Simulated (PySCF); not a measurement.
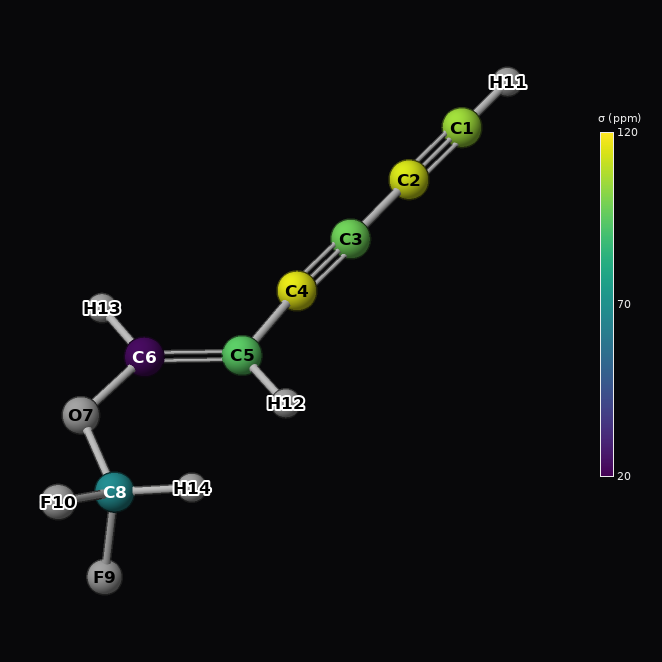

Atoms are coloured by their isotropic NMR shieldings (C only, the others grey). Geometry: an image of a reaction path computed with GFN2-xTB, not a minimum. Level of theory: GIAO PBE0/pcSseg-1 NMR shielding, non-relativistic, gas phase (PySCF 2.14.0).

Q: Which C atom is the most shielded (lowest chemical shift)?

A: C4 (115.3 ppm).

Q: Which C atom is the least shielded (highest chemical shift)?

A: C6 (22.8 ppm).

Q: How wide is the range of C shifts?

A: 92.5 ppm.

List the isotropic NMR shieldings of the C atoms.

| atom | σ (ppm) |
| --- | --- |
| C1 | 105.3 |
| C2 | 113.6 |
| C3 | 97.9 |
| C4 | 115.3 |
| C5 | 94.6 |
| C6 | 22.8 |
| C8 | 67.5 |

Timing: the PBE0/pcSseg-1 NMR shielding run behind this (14 atoms in its input) took 23 s (wall time) on one thread of Intel Xeon Platinum 8375C, with a peak memory of 0.82 GiB. The host was shared, so the time is rough.
